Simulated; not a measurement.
## Electronic structure of C2H2Cl3F3OTi in real space

The calculation's input:

```
crystal:
  periodic: [false, false, false]
  atoms:
    - {symbol: F, position_ang: [0.190364, -0.730131, -2.055027]}
    - {symbol: C, position_ang: [-0.433609, -1.355174, -1.057261]}
    - {symbol: F, position_ang: [-1.343993, -2.179147, -1.584475]}
    - {symbol: F, position_ang: [0.468371, -2.091012, -0.408588]}
    - {symbol: C, position_ang: [-1.126682, -0.373609, -0.128543]}
    - {symbol: O, position_ang: [-0.211960, 0.492787, 0.434713]}
    - {symbol: Ti, position_ang: [1.110237, 1.445591, 1.037561]}
    - {symbol: Cl, position_ang: [1.234442, 1.178016, 3.198226]}
    - {symbol: Cl, position_ang: [0.738972, 3.541186, 0.560577]}
    - {symbol: Cl, position_ang: [2.954196, 0.780026, 0.097832]}
    - {symbol: H, position_ang: [-1.637229, -0.946341, 0.651300]}
    - {symbol: H, position_ang: [-1.866109, 0.182509, -0.712314]}
basis:
  gaussian: {orbitals: def2-TZVPP}
hamiltonian: {xc: pbe0, dispersion: d4}
output: {orbitals: {seedname: orbitals}}
```

Command:

```sh
dft run in.yaml --threads 4 --pin off --events-out ev --progress --plain --max-ram 46080MiB --backend cuda --devices 0, --max-vram 37GiB
```

Geometry: PBE0-D4/def2-TZVP.

Theory: RKS PBE0-D4/def2-TZVPP.

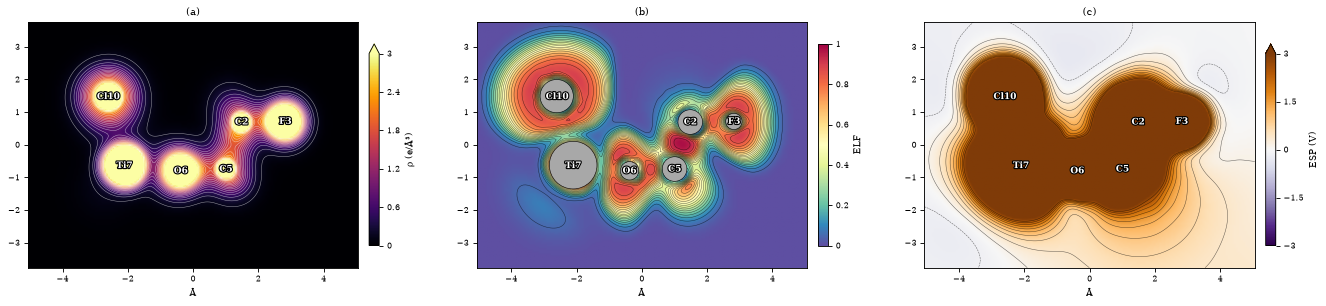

Figure 1. (a) electron density; (b) electron localisation function; (c) electrostatic potential on the plane of atoms C2, C5 and O6. Grey discs cover the atomic cores in the ELF map.

Read the bonding off the picture.

Answer. The plane passes through C, F, O, Ti and Cl nuclei.
C–F (1.34 Å): ρ at the midpoint is about 2.4 e/Å³; the ELF peaks at about 0.85 between the atoms, as expected for a polar covalent bond.
C–O (1.38 Å): ρ at the midpoint is about 2.2 e/Å³, with its minimum of 1.8 e/Å³ about 0.5 Å from C; the ELF peaks at about 0.85 between the atoms: a polar covalent bond.
C–C (1.52 Å): ρ at the midpoint is about 1.8 e/Å³; the ELF peaks at about 1 between the atoms (a shared electron pair).
Ti–O (1.74 Å): ρ at the midpoint is about 1.1 e/Å³; the ELF peaks at about 0.80 in the valence shell of O, 0.5 Å from its nucleus, and drops to about 0.20 between the two atoms.
Ti–Cl (2.17 Å): ρ is about 0.74 e/Å³ halfway; the ELF peaks at about 0.85 in the valence shell of Cl, 0.8 Å from its nucleus, and is about 0.45 at the midpoint.
The ELF also peaks beside F3, away from the bonds: lone-pair regions.
In this plane, outside the dense part of the molecule, the potential is most negative (−0.3 V) near Cl10.

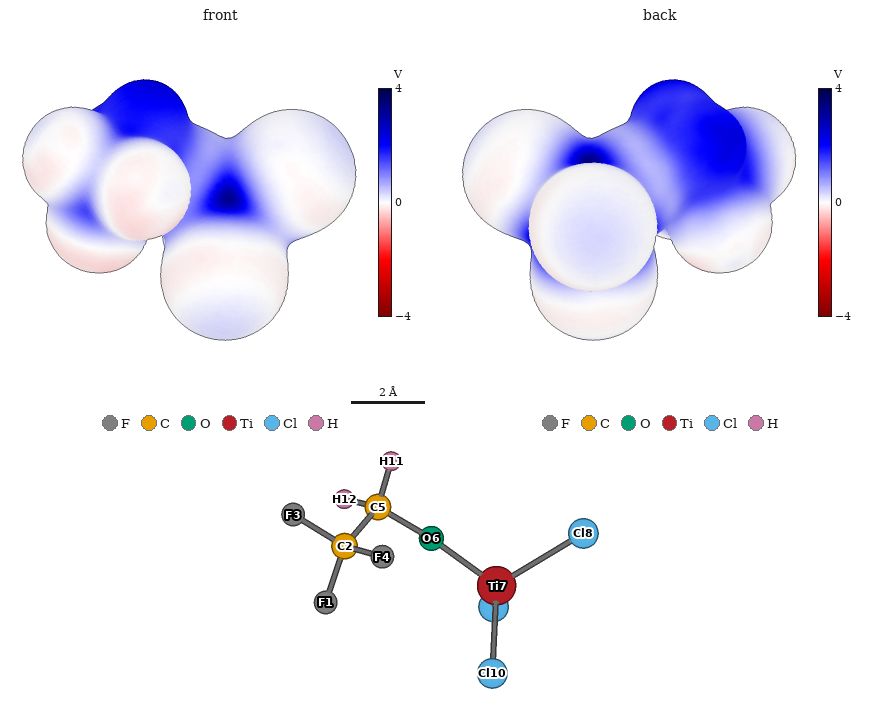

Figure 2. The molecular electrostatic potential painted on the density surface at 0.004 e/bohr³, seen from the front and from behind; red is negative and blue positive. The bare structure is drawn below in the same view.

Which sites attract a positive test charge, and which a negative one?

Answer. A positive charge is drawn to the negative regions and a negative charge to the positive ones. The most negative region (about −0.3 V) lies over F1 and F4, the most positive (about +3.2 V, or +74 kcal/mol for a unit charge) over Ti7.

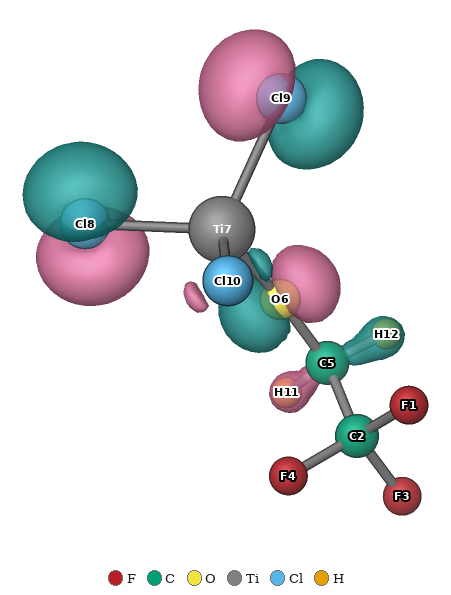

Figure 3. The HOMO−1 at ±0.15 Å⁻³ᐟ² (teal and pink are the two phases), seen at an oblique angle.

Describe this orbital and give its energy.

Answer. By Hirshfeld shares it lies mainly on Cl8 (about 35 %), Cl9 (about 35 %) and O6 (about 15 %); largely a combination of lone pairs on Cl8, Cl9 and O6. Its energy is −9.38 eV.

Cost: the PBE0-D4/def2-TZVPP single point behind this (12 atoms in its input) took 4.9 s on one NVIDIA H100 GPU, with 4 threads of AMD EPYC 7R13. The host and GPU were shared with other jobs. The program was a development build.
